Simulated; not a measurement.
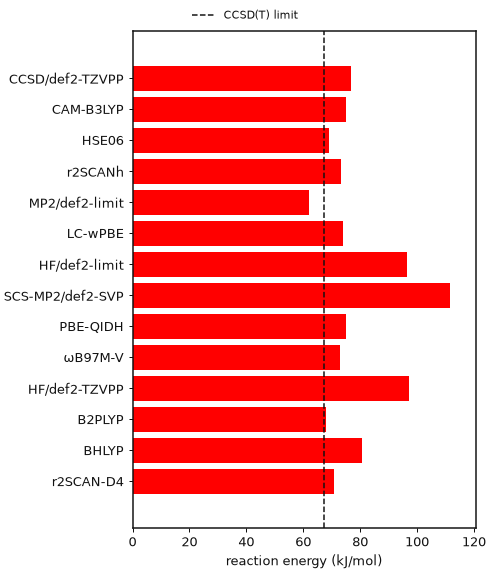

Electronic reaction energy of CH₃F₃OSn (FC(F)(F)[O][SnH3]) + H₂Se ([SeH2]) → CHF₃Se (FC(F)(F)[SeH]) + SnH₄O ([OH][SnH3]) (SMILES in brackets) at several levels (functionals in def2-TZVPP unless a basis is named), isolated molecules at PBE0-D4 triple-zeta geometries, minima by their frequencies, no zero-point or thermal terms. The line is frozen-core CCSD(T) at the basis limit (MP2 extrapolated from triple and quadruple zeta, plus CCSD(T) less MP2 in a smaller set). PBE-QIDH and B2PLYP hold a correlation term that converges slowly with the basis, so part of the distance to the limit is basis error. No dispersion term is added to CAM-B3LYP, HSE06, r2SCANh, LC-wPBE, PBE-QIDH, B2PLYP and BHLYP. The distance of CCSD/def2-TZVPP and SCS-MP2/def2-SVP to the limit includes basis error. Core potentials past Kr. The limit lies 5.8 kJ/mol from CCSD(T)/def2-TZVPP, so the line itself is uncertain by a part of that.

Which level comes closest to the line (CCSD(T) limit), and which misses most?

Closest B2PLYP (68.0 kJ/mol), against 67.4 kJ/mol; farthest SCS-MP2/def2-SVP (111.6 kJ/mol).

What range do the values span, the line included?

From 61.9 kJ/mol (MP2/def2-limit) to 111.6 kJ/mol (SCS-MP2/def2-SVP).

Note: no scalar relativity up to krypton; outer-core shells are correlated without core-valence functions, which makes the correlated values less sure; spin-orbit coupling is left out, and with Sn it can shift these values.
